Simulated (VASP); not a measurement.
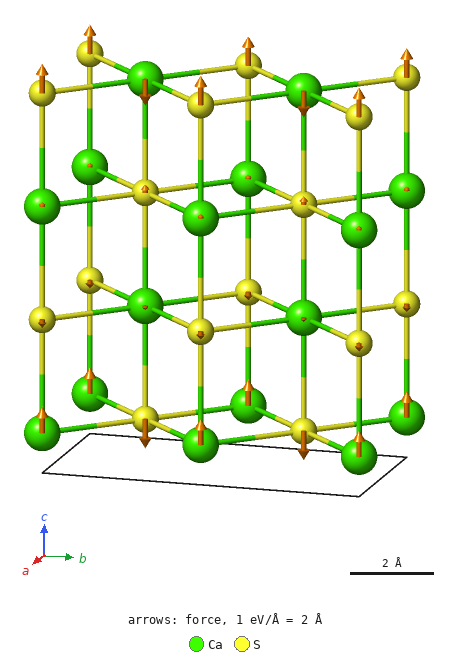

Starting geometry of a slab of composition CaS with the computed forces as orange arrows. The picture is a ball-and-stick view of the 1 × 2 repeat of the cell, outlined in the plane, without the vacuum, seen slightly off an axis.

The run lets the atoms move in a fixed cell.

The calculation used VASP, Kohn-Sham DFT of a periodic cell, PBE, VASP PAW PBE potentials, recommended.

Input
```
SYSTEM = CaS
ALGO     = Normal         ! electronic algorithm
DIPOL    = 0.5 0.5 0.500
EDIFF    = 1E-6           ! SCF threshold, eV
EDIFFG   = -0.01          ! ionic threshold
ENCUT    = 230            ! plane-wave cutoff, eV
GGA      = PE             ! functional
IBRION   = 2              ! ionic algorithm
IDIPOL   = 3            
ISIF     = 2              ! what is computed and relaxed
ISMEAR   = 0              ! smearing method
KPAR     = 2            
LASPH    = .True.         ! aspherical terms in the spheres
LCHARG   = .False.        ! write CHGCAR
LDIPOL   = .True.       
LREAL    = .False.        ! projectors in reciprocal space
LWAVE    = .False.        ! write WAVECAR
NELM     = 120            ! most SCF steps
NSW      = 90             ! ionic steps
PREC     = Accurate       ! precision mode
SIGMA    = 0.03           ! smearing width, eV
```

Launched with:
```bash
cat potpaw_PBE.64/Ca_sv/POTCAR potpaw_PBE.64/S/POTCAR > POTCAR
mpirun -np 2 vasp_std > vasp.out
```

> What follows when this structure is relaxed?

It isn't relaxed: the largest force vector, on S atoms, is 0.37 eV/Å. The final displacements follow the starting forces only in part (cosine between the two patterns 0.85). The energy falls by 42.6 meV per cell of the calculation in 13 geometry steps. Largest force component: 0.37 eV/Å at the start, 0.0042 eV/Å at the end. The largest moves relative to the layer's centre, 0.086 Å, are those of S atoms. By element the largest moves are S 0.086 Å, Ca 0.041 Å. The cell stays as it was. Among the contacts that change: Ca–S 2.831 → 2.878 Å, Ca–S 2.831 → 2.801 Å. Bond angles that change, for instance: S–Ca–S 180.0° → 175.5°, Ca–S–Ca 180.0° → 175.5°, S–Ca–S 90.0° → 92.2°.

Timing: the PBE relaxation behind this (8 atoms in its input) took 2.5 min of wall time on 2 MPI ranks of Intel Xeon Platinum 8488C (Sapphire Rapids). The host was shared with other jobs.
